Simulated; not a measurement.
# AlH5N2O···HBr: what the fields show

```json
{"atom": "Al", "x (Å)": "-0.4531", "y (Å)": "-0.0885", "z (Å)": "-0.1320"}
{"atom": "O", "x (Å)": "-0.1794", "y (Å)": "1.6884", "z (Å)": "-0.2920"}
{"atom": "N", "x (Å)": "0.0014", "y (Å)": "-1.0591", "z (Å)": "-1.5282"}
{"atom": "N", "x (Å)": "-1.2520", "y (Å)": "-0.7309", "z (Å)": "1.3041"}
{"atom": "H", "x (Å)": "2.0304", "y (Å)": "1.7153", "z (Å)": "0.2011"}
{"atom": "Br", "x (Å)": "3.0812", "y (Å)": "0.7794", "z (Å)": "0.6143"}
{"atom": "H", "x (Å)": "-0.6624", "y (Å)": "2.3288", "z (Å)": "0.2033"}
{"atom": "H", "x (Å)": "-0.0155", "y (Å)": "-2.0578", "z (Å)": "-1.5945"}
{"atom": "H", "x (Å)": "0.4337", "y (Å)": "-0.6731", "z (Å)": "-2.3458"}
{"atom": "H", "x (Å)": "-1.4867", "y (Å)": "-0.2094", "z (Å)": "2.1265"}
{"atom": "H", "x (Å)": "-1.4974", "y (Å)": "-1.6931", "z (Å)": "1.4433"}
```

Not at a stationary point (largest force 2.0 eV/Å).

These are results of RHF/def2-SVP, not measurements.

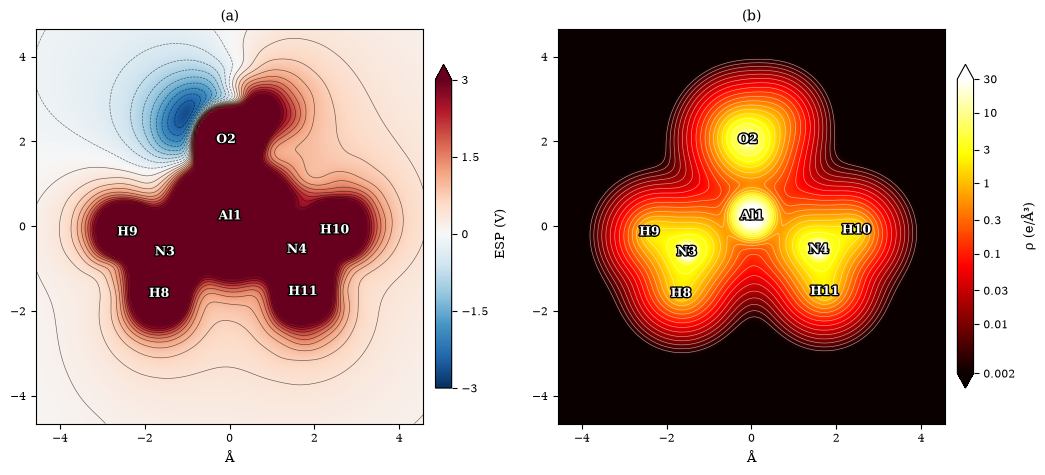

Figure 1. (a) molecular electrostatic potential; (b) electron density on the plane of atoms N3, Al1 and N4.

Question: Read the bonding off the picture.

Answer: The section cuts through Al, O, N and H sites.
Al–N (1.76 Å): the density is about 0.86 e/Å³ at the midpoint.
Al–O (1.80 Å): ρ is about 0.69 e/Å³ halfway.
N–H (1.00 Å): ρ is about 2.8 e/Å³ halfway.
Outside the dense part of the complex the potential is most negative (−2.6 V) near O2.

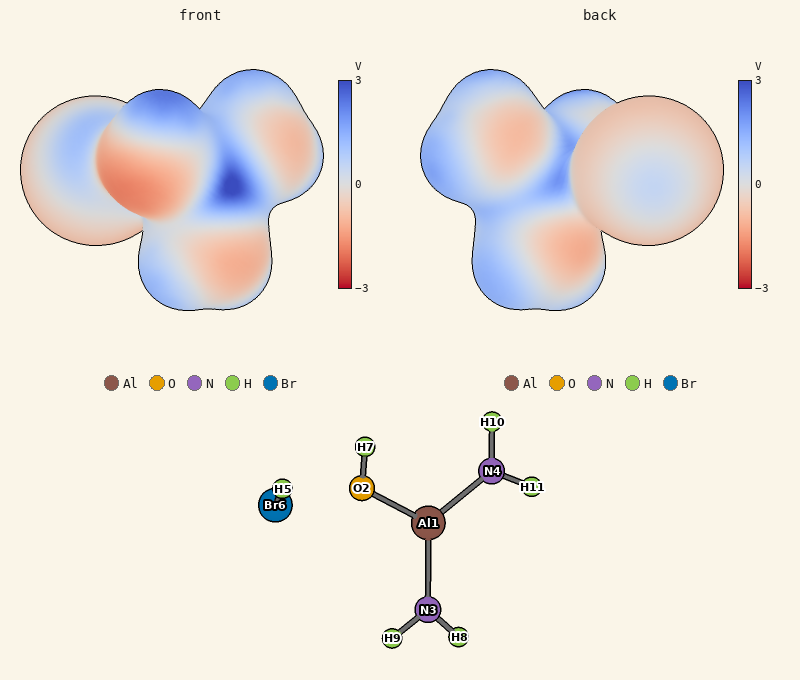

Figure 2. The electrostatic potential painted on the density surface at 0.002 e/bohr³, seen from the front and from behind; red is negative and blue positive. The bare structure is drawn below in the same view.

Question: Where is the surface potential most negative and most positive?

Answer: The most negative region (about −1.8 V) lies over O2, the most positive (about +2.7 V) over Al1. Br6 shows a σ-hole: about +0.5 V at the tip opposite its bond, against about −0.6 V on its flanks. O2 is a likely acceptor of a hydrogen bond.

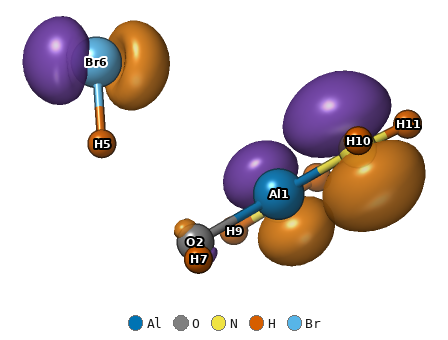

Figure 3. The HOMO−1 at ±0.15 Å⁻³ᐟ² (orange and purple are the two phases), seen from one side.

Question: Where does this orbital lie, and at what energy?

Answer: It lies mainly on N4 (about 45 %), Br6 (about 20 %), N3 (about 15 %) and Al1 (about 10 %); largely a combination of lone pairs on N4, Br6 and N3. Its energy is −11.04 eV.

Time and hardware: the run behind this (11 atoms in its input) took 24 s on 2 threads of Arm Neoverse V1, with a peak memory of 0.29 GiB. The command was `dft run input.yaml --threads 2 --pin off --max-ram 3072MiB --backend cpu --events-out ev --progress --plain --runs-dir out`. The host was shared with other jobs. The program was a development build.
